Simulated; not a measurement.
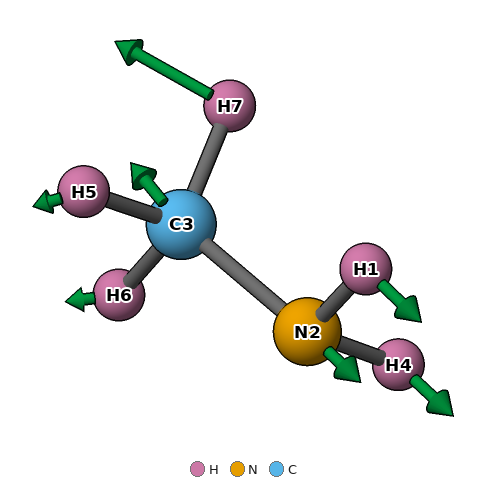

The arrows show one normal mode. Harmonic vibrations computed with RKS PBE0-D4/def2-TZVP at a stationary point of the same level.

Q: Describe the motion.

A: Mostly C–N stretching.

Q: At what wavenumber does it lie?

A: 1090 cm⁻¹; it is mode 4 of 15 counted from the lowest.

Cost: the PBE0-D4/def2-TZVP vibrational analysis behind this (7 atoms in its input) took 8.5 s (wall time) on 8 threads of Arm Neoverse V1. The host was shared, so the time is rough. The program was a development build.
